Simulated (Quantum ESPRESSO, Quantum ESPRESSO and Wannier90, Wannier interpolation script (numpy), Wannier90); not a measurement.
# Spin Hall response of 2H PtSSe monolayer

How well does 2H PtSSe monolayer turn a charge current into a spin current?

Main program and level: Quantum ESPRESSO and Wannier90; PBE, plane waves, spinors with spin–orbit coupling; Wannier interpolation.

**1. Set-up**

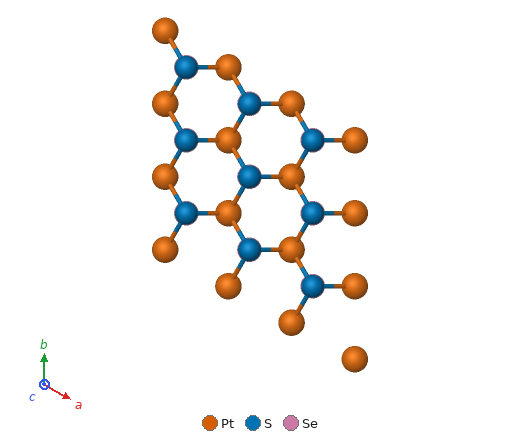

Start, viewed from above; platinum orange, sulfur blue, selenium pink. 3×3×1 cells are drawn. Bonds to atoms that aren't drawn are left out. Some periodic images of atoms are drawn too.

The cell holds 3 atoms: 1 Pt, 1 S and 1 Se. Its edges and angles: a = 3.166 Å, b = 3.166 Å, c = 16.210 Å, α = 90.0°, β = 90.0°, γ = 120.0°. own sheet built from covalent radii, 13 A of vacuum; start for a relaxation. Vacuum lies along c.

 

**2. Coarse relaxation**

The built sheet is only a guess, so atoms and in-plane cell are relaxed first, cheaply: no spin–orbit coupling and a coarse mesh. The height of the cell is held.

relax.in

```
&control
  calculation = 'vc-relax', prefix = 'w', outdir = './tmp', pseudo_dir = './pseudo', forc_conv_thr = 2e-03, etot_conv_thr = 1e-5, nstep = 45
/
&system
  ibrav = 0, nat = 3, ntyp = 3
  ecutwfc = 77
  occupations = 'smearing', smearing = 'fd', degauss = 0.003675
/
&electrons
  conv_thr = 1e-09, mixing_beta = 0.4, electron_maxstep = 100
/
&ions
/
&cell
  cell_dofree = '2Dxy', press_conv_thr = 2.0
/
CELL_PARAMETERS angstrom
 3.1658900000 0.0000000000 0.0000000000
 -1.5829450000 2.7417410000 0.0000000000
 0.0000000000 0.0000000000 16.2100000000
ATOMIC_SPECIES
 Pt 1.0 Pt.upf
 S 1.0 S.upf
 Se 1.0 Se.upf
ATOMIC_POSITIONS crystal
 Pt 0.0000000000 0.0000000000 0.5045806400
 S 0.3333333300 0.6666666700 0.5968514100
 Se 0.3333333300 0.6666666700 0.3985679500
K_POINTS automatic
 6 6 1 0 0 0
```

On the command line:

```bash
> OMP_NUM_THREADS=1 mpirun -n 4 pw.x -nk 4 -in relax.in > relax.out
```

What it wrote:

```text
[excerpt: banner, timings and solver notes left out]
Program PWSCF v.7.5 starts
     bravais-lattice index     =            0
     lattice parameter (alat)  =       5.9827  a.u.
     unit-cell volume          =     949.5151 (a.u.)^3
     number of atoms/cell      =            3
     number of atomic types    =            3
     number of electrons       =        40.00
     number of Kohn-Sham states=           24
[...]
Called by electrons:
     Called by c_bands:
     Called by *egterg:
     Called by h_psi:
                                        0.00s GPU  (    1314 calls)
     General routines
     Parallel routines
=------------------------------------------------------------------------------=
   JOB DONE.
=------------------------------------------------------------------------------=
=------------------------------------------------------------------------------=
   JOB DONE.
=------------------------------------------------------------------------------=
[key lines of the parts left out:]
!    total energy              =    -525.69287555 Ry
the Fermi energy is     1.5000 ev
convergence has been achieved in  13 iterations
```

Run time: 2.6 min. Hardware: 4 MPI ranks of Arm Neoverse V1, shared host.

Over 12 geometries the lattice constant goes from 3.166 to 3.369 Å and the thickness between the outer atoms from 3.21 to 3.12 Å; the total force ends at 0.0017 eV/Å.

**3. Relaxation**

A finer mesh and a tighter force limit carry the relaxation on; a new start also renews the basis for the changed cell.

relax.in

```
&control
  calculation = 'vc-relax', prefix = 'w', outdir = './tmp', pseudo_dir = './pseudo', forc_conv_thr = 4e-04, etot_conv_thr = 1e-5, nstep = 45
/
&system
  ibrav = 0, nat = 3, ntyp = 3
  ecutwfc = 77
  occupations = 'smearing', smearing = 'fd', degauss = 0.003675
/
&electrons
  conv_thr = 1e-09, mixing_beta = 0.4, electron_maxstep = 100
/
&ions
/
&cell
  cell_dofree = '2Dxy', press_conv_thr = 0.5
/
CELL_PARAMETERS angstrom
 3.3692137499 0.0000000000 0.0000000000
 -1.6846068749 2.9178246982 0.0000000000
 0.0000000000 0.0000000000 16.2100000000
ATOMIC_SPECIES
 Pt 1.0 Pt.upf
 S 1.0 S.upf
 Se 1.0 Se.upf
ATOMIC_POSITIONS crystal
 Pt 0.0000000000 0.0000000000 0.5077587017
 S 0.3333333333 0.6666666667 0.5922870602
 Se 0.3333333333 0.6666666667 0.3999542380
K_POINTS automatic
 8 8 1 0 0 0
```

What it wrote:

```text
[excerpt: banner, timings and solver notes left out]
[banner, memory and clock lines left out]
     bravais-lattice index     =            0
     lattice parameter (alat)  =       6.3669  a.u.
     unit-cell volume          =    1075.3934 (a.u.)^3
     number of atoms/cell      =            3
     number of atomic types    =            3
     number of electrons       =        40.00
     number of Kohn-Sham states=           24
[...]
total   stress  (Ry/bohr**3)                   (kbar)     P=        3.00
   0.00003680  -0.00000000   0.00000000            5.41       -0.00        0.00
  -0.00000000   0.00003680   0.00000000           -0.00        5.41        0.00
   0.00000000   0.00000000  -0.00001234            0.00        0.00       -1.82
     XML data file, charge density, pseudopotentials, collected wavefunctions
                                        0.00s GPU  (    1274 calls)
                                        0.00s GPU  (    1274 calls)
[key lines of the parts left out:]
!    total energy              =    -525.69701374 Ry
the Fermi energy is     1.0705 ev
convergence has been achieved in  13 iterations
```

Run time: 3 min. Hardware: 4 MPI ranks.

Over 10 geometries the lattice constant goes from 3.369 to 3.488 Å and the thickness between the outer atoms from 3.12 to 2.95 Å; the total force ends at 0.011 eV/Å.

**4. The state with spin–orbit coupling**

Without spin–orbit coupling the spin Hall conductivity of a non-magnetic crystal vanishes, so the run uses two-component states. It also sets the energy scale for the windows of the Wannier step.

scf.in

```
&control
  calculation = 'scf', prefix = 'w', outdir = './tmp', pseudo_dir = './pseudo'
/
&system
  ibrav = 0, nat = 3, ntyp = 3
  ecutwfc = 73
  occupations = 'smearing', smearing = 'fd', degauss = 0.003675
  nbnd = 49
  noncolin = .true., lspinorb = .true.
/
&electrons
  conv_thr = 1e-09, mixing_beta = 0.4, mixing_mode = 'plain', electron_maxstep = 100
/
CELL_PARAMETERS angstrom
 3.48819020 0.00000000 0.00000000
 -1.74409510 3.02086133 0.00000000
 0.00000000 0.00000000 16.21000000
ATOMIC_SPECIES
 Pt 1.0 Pt.upf
 S 1.0 S.upf
 Se 1.0 Se.upf
ATOMIC_POSITIONS crystal
 Pt -0.00000000 -0.00000000 0.50702908
 S 0.33333333 0.66666667 0.58756359
 Se 0.33333333 0.66666667 0.40540733
K_POINTS automatic
 7 7 1 0 0 0
```

On the command line:

```bash
> OMP_NUM_THREADS=1 mpirun -n 4 pw.x -nk 4 -in scf.in > scf.out
```

What it wrote:

```text
[excerpt: banner, timings and solver notes left out]
[banner, memory and clock lines left out]
     bravais-lattice index     =            0
     lattice parameter (alat)  =       6.5917  a.u.
     unit-cell volume          =    1152.6848 (a.u.)^3
     number of atoms/cell      =            3
     number of atomic types    =            3
     number of electrons       =        40.00
     number of Kohn-Sham states=           49
     kinetic-energy cutoff     =      73.0000  Ry
     charge density cutoff     =     292.0000  Ry
     scf convergence threshold =      1.0E-09
     mixing beta               =       0.4000
     number of iterations used =            8  plain     mixing
     Exchange-correlation= PBE
                           (   1   4   3   4   0   0   0)
     Non magnetic calculation with spin-orbit
     celldm(1)=   6.591724  celldm(2)=   0.000000  celldm(3)=   0.000000
     celldm(4)=   0.000000  celldm(5)=   0.000000  celldm(6)=   0.000000
     crystal axes: (cart. coord. in units of alat)
               a(1) = (   1.000000   0.000000   0.000000 )
               a(2) = (  -0.500000   0.866025   0.000000 )
               a(3) = (   0.000000   0.000000   4.647109 )
     reciprocal axes: (cart. coord. in units 2 pi/alat)
               b(1) = (  1.000000  0.577350 -0.000000 )
               b(2) = (  0.000000  1.154701  0.000000 )
               b(3) = (  0.000000 -0.000000  0.215188 )
     PseudoPot. # 1 for Pt read from file:
     ./pseudo/Pt.upf
     Pseudo is Norm-conserving + core correction, Zval = 18.0
     Generated using ONCVPSP code by D. R. Hamann
     PseudoPot. # 2 for S  read from file:
     ./pseudo/S.upf
     Pseudo is Norm-conserving + core correction, Zval =  6.0
     Generated using ONCVPSP code by D. R. Hamann
     PseudoPot. # 3 for Se read from file:
     ./pseudo/Se.upf
     Pseudo is Norm-conserving + core correction, Zval = 16.0
     Generated using ONCVPSP code by D. R. Hamann
     atomic species   valence    mass     pseudopotential
     Pt               18.00     1.00000     Pt( 1.00)
     S                 6.00     1.00000     S ( 1.00)
     Se               16.00     1.00000     Se( 1.00)
      6 Sym. Ops. (no inversion) found
   Cartesian axes
     site n.     atom                  positions (alat units)
         1        Pt     tau(   1) = (   0.0000000   0.0000000   2.3562194  )
[... cut ...]
     1.7717   1.8534   2.3401   2.3666   4.3727   4.4191   6.9170   7.0186
     7.3839
          k = 0.1429 0.2474 0.0000 ( 12095 PWs)   bands (ev):
   -98.0874 -98.0874 -63.3759 -63.3757 -48.5337 -48.5304 -48.3210 -48.3204
   -47.9353 -47.9334 -47.9253 -47.9247 -47.0428 -47.0424 -47.0378 -47.0375
   -47.0317 -47.0311 -13.5934 -13.5724 -12.2611 -12.2528  -5.4073  -5.3237
    -5.0353  -4.9018  -4.5208  -4.3830  -3.8580  -3.6521  -3.4813  -3.2174
    -2.3708  -2.2988  -0.8229  -0.7483   0.1103   0.3101   0.4222   0.5292
     0.9522   1.0961   1.9988   2.1744   5.9252   5.9459   6.2404   6.2743
     6.6690
          k = 0.1429 0.4124 0.0000 ( 12170 PWs)   bands (ev):
   -98.0872 -98.0872 -63.3774 -63.3771 -48.5361 -48.5336 -48.3298 -48.3288
   -47.9345 -47.9325 -47.9264 -47.9249 -47.0427 -47.0422 -47.0384 -47.0377
   -47.0315 -47.0310 -13.0903 -13.0437 -12.0243 -12.0134  -5.6862  -5.6329
    -5.0720  -4.8826  -4.5316  -4.3947  -3.9192  -3.7651  -3.1228  -3.0395
    -2.7856  -2.4520  -1.6446  -1.4455  -0.8701  -0.7473  -0.0447   0.2555
     1.2495   1.3895   2.1643   2.3109   5.3014   5.3786   7.1678   7.1828
     7.6438
          k = 0.1429 0.5774 0.0000 ( 12201 PWs)   bands (ev):
   -98.0872 -98.0872 -63.3780 -63.3777 -48.5364 -48.5357 -48.3337 -48.3325
   -47.9338 -47.9320 -47.9270 -47.9250 -47.0426 -47.0420 -47.0387 -47.0378
   -47.0313 -47.0310 -12.8424 -12.7824 -11.9024 -11.8884  -5.8182  -5.7660
    -5.3211  -5.1188  -4.5634  -4.3400  -3.8983  -3.7691  -2.9181  -2.7450
    -2.4563  -2.3836  -2.1509  -1.7593  -1.5131  -1.2772  -0.3500   0.2280
     1.6766   1.7883   2.0719   2.1996   4.6430   4.7337   7.3401   7.5710
     8.0710
          k = 0.2857 0.4949 0.0000 ( 12173 PWs)   bands (ev):
   -98.0871 -98.0871 -63.3782 -63.3777 -48.5367 -48.5356 -48.3350 -48.3333
   -47.9339 -47.9314 -47.9273 -47.9245 -47.0426 -47.0417 -47.0387 -47.0374
   -47.0313 -47.0308 -12.8029 -12.7146 -11.8701 -11.8494  -5.6707  -5.4822
    -5.3525  -5.3035  -4.3654  -4.1968  -3.7728  -3.6220  -3.2875  -3.2257
    -2.8397  -2.6475  -2.0692  -1.8951  -1.7247  -1.4952  -0.1191   0.5539
     1.3106   1.4981   2.0876   2.2108   5.3090   5.3978   6.3725   6.7500
     8.7227
     the Fermi energy is     1.1049 ev
!    total energy              =    -526.09828746 Ry
     estimated scf accuracy    <          2.5E-10 Ry
     smearing contrib. (-TS)   =      -0.00141815 Ry
     internal energy E=F+TS    =    -526.09686931 Ry
     The total energy is F=E-TS. E is the sum of the following terms:
     one-electron contribution =   -1761.03549023 Ry
     hartree contribution      =     877.34266591 Ry
     xc contribution           =    -102.31265282 Ry
     ewald contribution        =     459.90860783 Ry
     convergence has been achieved in  11 iterations
     XML data file, charge density, pseudopotentials, collected wavefunctions
                                        0.00s GPU  (     109 calls)
                                        0.00s GPU  (     109 calls)
```

Run time: 63 s. Hardware: 4 MPI ranks; 4.2 min of CPU time.

This step gave:

```yaml
fermi_energy: 1.105 eV
```

The run, held to time reversal, converged; its Fermi energy lies at 1.10 eV on this program's zero.

**5. Reference path**

A path that lies mostly off the mesh serves as the test of the interpolation.

bands.in

```
&control
  calculation = 'bands', prefix = 'w', outdir = './tmp', pseudo_dir = './pseudo', verbosity = 'low'
/
&system
  ibrav = 0, nat = 3, ntyp = 3
  ecutwfc = 73
  occupations = 'smearing', smearing = 'fd', degauss = 0.003675
  nbnd = 49
  noncolin = .true., lspinorb = .true.
/
&electrons
  conv_thr = 1e-09, mixing_beta = 0.4, mixing_mode = 'plain', electron_maxstep = 100, diago_full_acc = .true.
/
CELL_PARAMETERS angstrom
 3.48819020 0.00000000 0.00000000
 -1.74409510 3.02086133 0.00000000
 0.00000000 0.00000000 16.21000000
ATOMIC_SPECIES
 Pt 1.0 Pt.upf
 S 1.0 S.upf
 Se 1.0 Se.upf
ATOMIC_POSITIONS crystal
 Pt -0.00000000 -0.00000000 0.50702908
 S 0.33333333 0.66666667 0.58756359
 Se 0.33333333 0.66666667 0.40540733
K_POINTS crystal_b
4
 0.00000000 0.00000000 0.00000000 10
 0.50000000 -0.00000000 0.00000000 10
 0.33333333 0.33333333 0.00000000 10
 0.00000000 0.00000000 0.00000000 10
```

On the command line:

```bash
> OMP_NUM_THREADS=1 mpirun -n 4 pw.x -nk 4 -in bands.in > bands.out
```

What it wrote:

```text
[excerpt: banner, timings and solver notes left out]
[banner, memory and clock lines left out]
     bravais-lattice index     =            0
     lattice parameter (alat)  =       6.5917  a.u.
     unit-cell volume          =    1152.6848 (a.u.)^3
     number of atoms/cell      =            3
     number of atomic types    =            3
     number of electrons       =        40.00
     number of Kohn-Sham states=           49
     kinetic-energy cutoff     =      73.0000  Ry
     charge density cutoff     =     292.0000  Ry
     Exchange-correlation= PBE
[...]
-98.0875 -98.0875 -63.3739 -63.3739 -48.5285 -48.5285 -48.3096 -48.3096
   -47.9357 -47.9357 -47.9249 -47.9249 -47.0433 -47.0433 -47.0375 -47.0375
   -47.0321 -47.0321 -14.1591 -14.1591 -12.5203 -12.5203  -5.6976  -5.6976
    -4.8330  -4.8330  -4.3256  -4.3256  -3.5381  -3.5381  -3.1264  -3.1264
    -1.8450  -1.8450  -0.5641  -0.5641   1.4617   1.4617   1.5593   1.5593
     1.9020   1.9020   1.9859   1.9859   3.9986   3.9986   5.4585   5.4585
     5.7374
     XML data file, pseudopotentials, collected wavefunctions
                                        0.00s GPU  (     910 calls)
                                        0.00s GPU  (     910 calls)
```

Elapsed: 3.8 min, on 4 MPI ranks; 15 min of CPU time.

**6. Non-self-consistent run**

This interface needs every point of a uniform mesh, without symmetry, and many empty states for the outer window.

nscf.in

```
&control
  calculation = 'nscf', prefix = 'w', outdir = './tmp', pseudo_dir = './pseudo', verbosity = 'low'
/
&system
  ibrav = 0, nat = 3, ntyp = 3
  ecutwfc = 73
  occupations = 'smearing', smearing = 'fd', degauss = 0.003675
  nbnd = 112
  noncolin = .true., lspinorb = .true.
  nosym = .true., noinv = .true.
/
&electrons
  conv_thr = 1e-09, mixing_beta = 0.4, mixing_mode = 'plain', electron_maxstep = 100, diago_full_acc = .true.
/
CELL_PARAMETERS angstrom
 3.48819020 0.00000000 0.00000000
 -1.74409510 3.02086133 0.00000000
 0.00000000 0.00000000 16.21000000
ATOMIC_SPECIES
 Pt 1.0 Pt.upf
 S 1.0 S.upf
 Se 1.0 Se.upf
ATOMIC_POSITIONS crystal
 Pt -0.00000000 -0.00000000 0.50702908
 S 0.33333333 0.66666667 0.58756359
 Se 0.33333333 0.66666667 0.40540733
K_POINTS crystal
25
 0.0000000000 0.0000000000 0.0000000000 0.04000000
 0.0000000000 0.2000000000 0.0000000000 0.04000000
 0.0000000000 0.4000000000 0.0000000000 0.04000000
 ... (the rest of the uniform mesh)
```

On the command line:

```bash
> OMP_NUM_THREADS=1 mpirun -n 4 pw.x -nk 4 -in nscf.in > nscf.out
```

What it wrote:

```text
[excerpt: banner, timings and solver notes left out]
[banner, memory and clock lines left out]
     bravais-lattice index     =            0
     lattice parameter (alat)  =       6.5917  a.u.
     unit-cell volume          =    1152.6848 (a.u.)^3
     number of atoms/cell      =            3
     number of atomic types    =            3
     number of electrons       =        40.00
     number of Kohn-Sham states=          112
     kinetic-energy cutoff     =      73.0000  Ry
     charge density cutoff     =     292.0000  Ry
[...]
14.1392  14.1491  14.2680  14.3012  14.5160  14.5308  15.0219  15.0998
    15.2717  15.2843  15.6563  15.6676  15.8354  15.8469  16.1230  16.1911
    17.2175  17.3082  17.4336  17.5458  18.0934  18.1034  18.3196  18.3295
    18.5604  18.6109  18.9009  18.9589  19.4139  19.4483  19.8830  19.9932
    20.9085  20.9833  21.1576  21.1927  21.4837  21.5313  21.7876  21.9593
     the Fermi energy is     1.0892 ev
     (compare with:     1.1049 eV, computed in scf)
     XML data file, pseudopotentials, collected wavefunctions
                                        0.00s GPU  (     478 calls)
                                        0.00s GPU  (     478 calls)
```

Run time: 10 min. Hardware: 4 MPI ranks; 40 min of CPU time.

**7. Overlaps, projections and spin matrices**

Overlaps between neighbouring points give spreads and the position operator; the spin matrices serve the spin current.

pw2wan.in

```
&inputpp
  outdir = './tmp', prefix = 'w', seedname = 'w'
  write_mmn = .true., write_amn = .true., write_spn = .true., spn_formatted = .true.
/
```

On the command line:

```bash
> OMP_NUM_THREADS=1 mpirun -n 4 pw2wannier90.x -in pw2wan.in > pw2wannier90.out
```

What it wrote:

```text
[excerpt: banner, timings and solver notes left out]
[banner, memory and clock lines left out]
     Reading nscf_save data
     ./tmp/w.save/
     IMPORTANT: XC functional enforced from input :
     Exchange-correlation= PBE
                           (   1   4   3   4   0   0   0)
     Any further DFT definition will be discarded
     Please, verify this is what you really want
     Reading collected, re-writing distributed wavefunctions
      Spin CASE ( non-collinear )
  Wannier mode is: standalone
  -----------------
  *** Reading nnkp
  -----------------
[...]
0.000000    0.000000    2.356224  2  1  1    1.000000
[... cut ...]
  *** Compute  A projections
  Number of local k points =       25
  AMN calculated
  ---------------
  *** Compute  M
  ---------------
  Number of local k points =       25
  MMN calculated
  ------------------
  *** Compute  Spin
  ------------------
  Number of local k points =       25
  SPIN calculated
  *** Orbital terms are not computed
  *** SHC terms are not computed
  ----------------
  *** Write bands
  ----------------
  *** Plot info is not printed
  *** Parity info is not printed
  ------------
  *** Stop pp
  ------------
     Internal routines:
     Internal routines:
```

Elapsed: 56 s, on 4 MPI ranks.

[end of part 1 of 3]

[Logs and program files are shortened in this print: banners, set-up blocks, solver, clock and traceback lines can be left out without a mark of their own.]

[Logs are printed without paths, hosts, clocks, repeated set-up lines and the standing remarks that a program may print on its own settings, such as how far it seeks lower states.]

[Hosts, paths, dates, database ids (printed as entryN), source tags and the programs' standing remarks are cut or masked in the printed files.]

[Where a cell is said to come from a database of computed structures, the database is the Materials Project.]

[Lattice constants of own cells that a recipe calls measured were typed without a cited source.]
